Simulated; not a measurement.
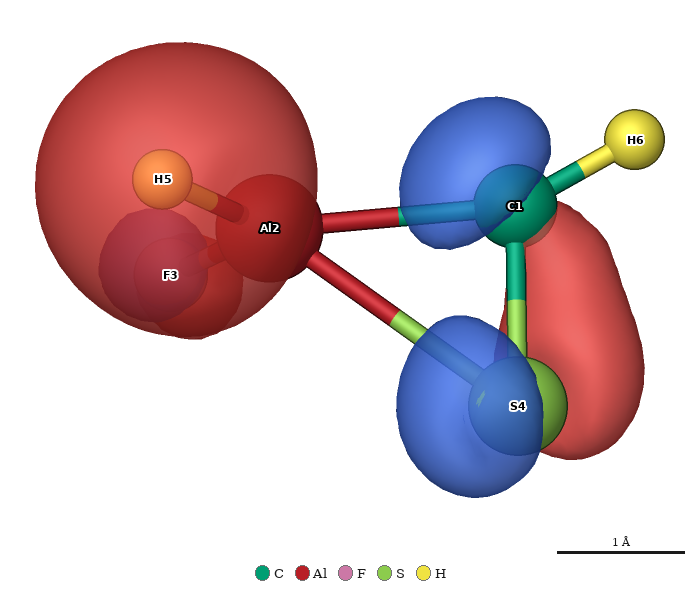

Figure. CH2AlFS. The HOMO−1 at ±0.15 Å⁻³ᐟ² (red and blue are the two phases), seen from one side.

Geometry: B3LYP-D3(BJ)/def2-SVP.

The calculation used an electronic-structure code, isolated molecule in a Gaussian basis; Kohn-Sham density functional theory, functional PBE0.

```xyz
6

C     1.0998    1.0992    0.0575
Al    0.4151   -0.6054    0.7081
F     1.2583   -1.3217    1.9619
S    -0.0254    1.7764    1.0655
H    -0.7236   -1.4043   -0.0117
H     1.7751    1.7387   -0.5285
```

Where does this orbital lie, and at what energy?

Answer. It lies mainly on H5 (about 40 %), Al2 (about 30 %), S4 (about 15 %) and C1 (about 10 %). Its energy is −9.13 eV.

The run behind this (6 atoms in its input) took 14 s on one thread of Intel Xeon at 2.5 GHz (Skylake/Cascade Lake). The host was shared, so the time is rough. The program was a development build.
